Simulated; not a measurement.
## CmSb: band-structure calculation (part 2 of 2)

The same run, continued: CmSb (slab, 6 atoms in the cell); DFT PBE+U, scalar-relativistic, plane waves, PAW, Ueff = 4 eV on Cm f, spin-polarised; cutoff 420 eV, 6×6×1 k-mesh, Gaussian smearing of 0.05 eV, collinear spins. It belongs to a series of runs on one base structure; here: bands of the relaxed slab.

Geometry of the input (Å; fractional positions):
```
5.0257  0.0000  0.0000
-2.5128  4.3523  0.0000
0.0000  0.0000  24.2327
Cm 0.3333  0.6667  0.3228
Sb 0.6667  0.3333  0.3505
Cm 0.6667  0.3333  0.4798
Sb 0.0000  0.0000  0.5173
Cm 0.0000  0.0000  0.6458
Sb 0.3333  0.6667  0.6839
```

The program's output, continued
```
  k-point 1 ↑: bands = ["-51.6856", "-51.0562", "-50.3914", "-26.5274", "-26.5266", "-26.5195", "-26.4961", "-26.4959", "-25.8751", "-25.8741", "-25.8674", "-25.8486", "-25.8485", "-25.5203", "-25.4966", "-25.4959", "-25.4233", "-25.4230", "-21.6484", "-21.4956", "-21.4854", "-20.9501", "-20.8598", "-20.8511", "-20.2793", "-20.2050", "-20.1964", "-7.5858", "-6.8047", "-6.0144", "-4.8825", "-4.8589", "-4.8563", "-4.8360", "-4.8301", "-4.7601", "-4.6895", "-4.2190", "-4.2107", "-4.2080", "-4.2034", "-4.2028", "-4.1504", "-4.0946", "-3.5548", "-3.5458", "-3.5441", "-3.5397", "-3.5368", "-3.4984", "-3.4279", "-1.0891", "-0.9153", "-0.4133", "-0.1827", "0.0295", "0.3859", "0.7535", "1.1270", "1.3828", "1.5112", "2.6684", "2.7076", "3.2783", "3.4681", "3.5700", "4.1280", "4.1340", "4.3884", "4.6374", "4.9253", "5.2089", "5.5910", "5.6505", "5.9235", "6.0075", "6.4146", "6.5214", "6.7295", "6.9630", "7.2106", "7.4632", "7.7356"]
  k-point 2 ↑: bands = ["-51.6855", "-51.0562", "-50.3913", "-26.5253", "-26.5235", "-26.5178", "-26.4965", "-26.4959", "-25.8737", "-25.8707", "-25.8673", "-25.8489", "-25.8485", "-25.5204", "-25.4968", "-25.4949", "-25.4219", "-25.4208", "-21.6464", "-21.5245", "-21.4939", "-20.9480", "-20.8835", "-20.8572", "-20.2773", "-20.2281", "-20.2024", "-7.2838", "-6.5539", "-5.7649", "-4.8887", "-4.8637", "-4.8578", "-4.8291", "-4.8216", "-4.7781", "-4.7189", "-4.2280", "-4.2146", "-4.2116", "-4.1942", "-4.1895", "-4.1659", "-4.1124", "-3.5614", "-3.5478", "-3.5468", "-3.5323", "-3.5283", "-3.5128", "-3.4459", "-1.5137", "-1.0120", "-0.3285", "-0.0357", "-0.0328", "0.6506", "0.6609", "1.4429", "1.5668", "1.8026", "2.4827", "2.6810", "2.7313", "3.3364", "3.5668", "3.5812", "4.0855", "4.2192", "4.5216", "4.7388", "4.8875", "5.3143", "5.4958", "5.5214", "5.8610", "6.2155", "6.2296", "6.7674", "6.9874", "7.2070", "7.5726", "7.7594"]
  k-point 6 ↓: bands = ["-47.7855", "-47.2015", "-46.5474", "-26.5392", "-26.5376", "-26.5322", "-26.5143", "-26.5140", "-25.8926", "-25.8891", "-25.8869", "-25.8708", "-25.8707", "-25.6055", "-25.5678", "-25.5658", "-25.4528", "-25.4513", "-18.7223", "-18.6926", "-18.6818", "-18.1779", "-18.1288", "-18.0956", "-17.5135", "-17.4943", "-17.4604", "-6.9347", "-6.3024", "-5.7964", "-1.1213", "-0.7733", "-0.3265", "0.0902", "0.2106", "0.2409", "1.0444", "1.0910", "1.5090", "2.6007", "2.7459", "3.0844", "3.1189", "3.1398", "3.1514", "3.1918", "3.2179", "3.3170", "3.3538", "3.6855", "3.6881", "3.6936", "3.7252", "3.7722", "3.8226", "3.8880", "3.9498", "4.0026", "4.2489", "4.3431", "4.3582", "4.3923", "4.4021", "4.4055", "4.4670", "4.4713", "4.4982", "4.8141", "4.9739", "5.6398", "5.6492", "5.7112", "6.3668", "6.6558", "6.6804", "6.8554", "6.9649", "6.9676", "7.6081", "7.6722", "8.0179", "8.2649", "8.3481"]
Occupation matrices written to [file]
--- Löwdin populations: 6 sites ---
  site symbol       q [e]    m [muB]
     0     Cm     17.6269     7.6606
     1     Sb     15.3863    -0.1930
     2     Cm     17.5579     7.2244
     3     Sb     15.3861    -0.2183
     4     Cm     17.6014     7.1440
     5     Sb     15.2751    -0.6614
  spilling = 0.001679 (of n_electrons = 99.000000)
--- Occupation matrices: 3 shells (run DFT+U table (all-electron-ortho-atomic); ε = 1.55e-4) ---
  Cm0 f_5F: site group C3v (3m)
  Cm0 f_5F up     Tr n = 6.9937  λ = 0.997 0.999 0.999 0.999 0.999 0.999 1.000  [y(3x2-y2) 0.85 A1(1.00) | x(x2-3y2) 1.00 A2(1.00) | 4× xz2 0.25 E(1.00) | z3 0.85 A1(1.00)]
  Cm0 f_5F dn     Tr n = 0.0546  λ = 0.004 0.006 0.006 0.007 0.007 0.010 0.013  [z3 0.83 A1(1.00) | 2× xz2 0.30 E(1.00) | 2× z(x2-y2) 0.30 E(1.00) | y(3x2-y2) 0.83 A1(1.00) | x(x2-3y2) 1.00 A2(1.00)]
  Cm2 f_5F: site group C3v (3m)
  Cm2 f_5F up     Tr n = 6.9930  λ = 0.997 0.999 0.999 0.999 0.999 0.999 0.999  [y(3x2-y2) 0.52 (A1 0.99) A1(1.00) | 6× xz2 0.17 (T1 0.50) E(0.67)]
  Cm2 f_5F dn     Tr n = 0.0603  λ = 0.007 0.008 0.008 0.009 0.009 0.009 0.011  [z3 0.78 (T2 0.88) A1(1.00) | 2× z(x2-y2) 0.47 (T2 0.97) E(1.00) | y(3x2-y2) 0.78 (A1 0.88) A1(1.00) | 2× xz2 0.47 (T1 0.97) E(1.00) | x(x2-3y2) 1.00 (T1 1.00) A2(1.00)]
  Cm4 f_5F: site group C3v (3m)
  Cm4 f_5F up     Tr n = 6.9912  λ = 0.997 0.998 0.998 0.999 0.999 0.999 0.999  [y(3x2-y2) 0.53 (A1 0.99) A1(1.00) | 2× xz2 0.42 (T1 1.00) E(1.00) | 4× x(x2-3y2) 0.25 (T2 0.75) E(0.50)]
  Cm4 f_5F dn     Tr n = 0.0642  λ = 0.008 0.008 0.008 0.009 0.010 0.010 0.012  [2× z(x2-y2) 0.39 (T2 0.99) E(1.00) | z3 0.97 (A1 0.71) A1(1.00) | y(3x2-y2) 0.97 (T2 0.71) A1(1.00) | 2× xz2 0.39 (T1 0.99) E(1.00) | x(x2-3y2) 1.00 (T1 1.00) A2(1.00)]
  Tr n, λ and their labels are of the run-group-symmetrised matrices; stabiliser: 6 of 12 elements of G0×{1,Θ} (closed), max defect 4.9e-15 at τ = 3.3e-5
```

File populations.tsv
```
# site	symbol	l	j	q_up	q_dn
# orbitals = lowdin
# n_electrons = 99.000000
# spilling = 0.001679
# projection_atom_Cm: [Xe 4f14 5d10] 5f7 6s2 6p6 6d1 7s2
# projection_atom_Sb: [Kr] 4d10 5s2 5p3
0	Cm	0_6S	-	0.988579	0.990686
0	Cm	0_7S	-	0.459352	0.278262
0	Cm	1_6P	-	2.986818	2.984334
0	Cm	2_6D	-	1.214527	0.672827
0	Cm	3_5F	-	6.994492	0.057069
1	Sb	0_5S	-	0.762726	0.769983
1	Sb	1_5P	-	1.838584	2.025177
1	Sb	2_4D	-	4.995332	4.994527
2	Cm	0_6S	-	0.987685	0.990260
2	Cm	0_7S	-	0.343482	0.294994
2	Cm	1_6P	-	2.987326	2.985395
2	Cm	2_6D	-	1.078829	0.833235
2	Cm	3_5F	-	6.993834	0.062890
3	Sb	0_5S	-	0.767538	0.779409
3	Sb	1_5P	-	1.820700	2.027602
3	Sb	2_4D	-	4.995667	4.995168
4	Cm	0_6S	-	0.988152	0.990764
4	Cm	0_7S	-	0.352625	0.300905
4	Cm	1_6P	-	2.984850	2.986260
4	Cm	2_6D	-	1.054858	0.883882
4	Cm	3_5F	-	6.992207	0.066890
5	Sb	0_5S	-	0.811952	0.827823
5	Sb	1_5P	-	1.498136	2.144062
5	Sb	2_4D	-	4.996803	4.996356
```

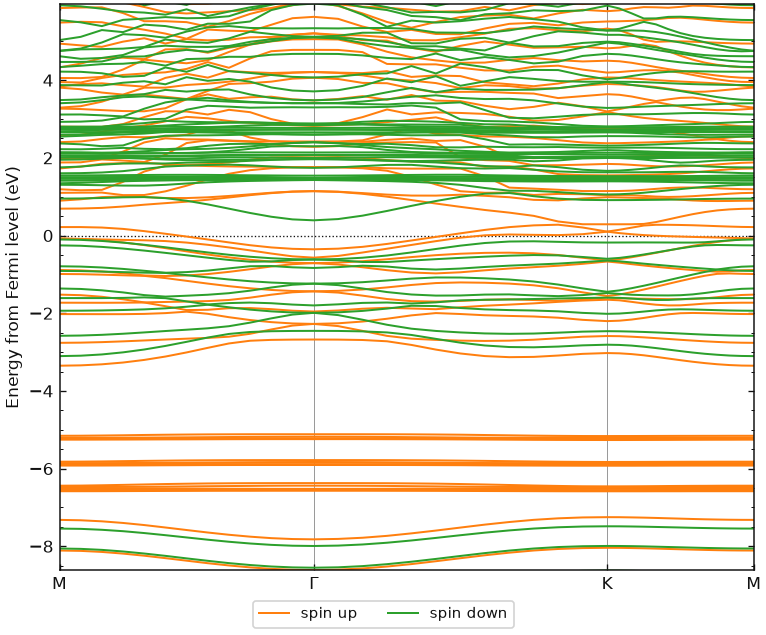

Fig. 1: Band structure along M–Γ–K–M, with energies from the Fermi level. One spin channel is metallic and the other has a gap: a half-metal.

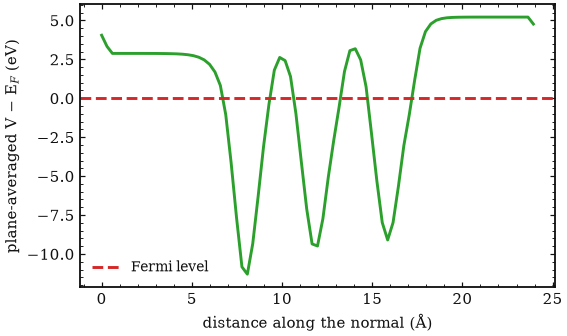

Fig. 2: Plane average of the electrostatic potential energy of an electron across the cell, from the Fermi level. The vacuum level lies 5.21 eV above the Fermi level on the upper side and 2.88 eV on the lower.

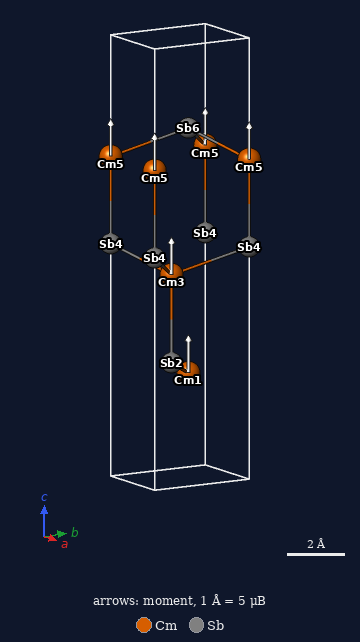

Fig. 3: Magnetic moments of the sites as white arrows (ball-and-stick view of the cell of the calculation, with the vacuum cut short, seen slightly off an axis; atoms are numbered from 1 in the order of the input); small moments hardly show. The run is collinear, so the axis drawn is arbitrary. Site moments: Cm1 (7.00 μB); Cm3 (6.90 μB); Cm5 (6.88 μB); Sb6 (−0.31 μB); Sb4 (−0.11 μB); Sb2 (−0.08 μB). They are counted near the atoms and needn't add up to the moment of the cell.

Key numbers

| quantity | value |
| --- | --- |
| outcome | converged |
| electrons treated | 99 |
| free energy | −68036.3748 eV |
| work function, top face | 5.21 eV |
| work function, bottom face | 2.88 eV |
| Fermi energy | 1.689 eV |
| gap on the k-point mesh | none (metallic) |
| net moment of the cell | 21.00 μB |
| integrated absolute moment | 22.77 μB |
| work function (upper face) | 5.21 eV |
| largest force (length of the vector) | 0.011 eV/Å |
| wall time | 69 s (CPU time 4.4 min) |
| peak memory | 3.1 GiB |

The electronic state found may not be the lowest one. Warnings of the run: no lower state was ruled out. DFT+U on an f shell has many self-consistent states, and spin–orbit coupling is left out here.

Hardware: 4 threads of Intel Xeon 6975P-C (Granite Rapids). The host was shared with other jobs. The program was a development build.
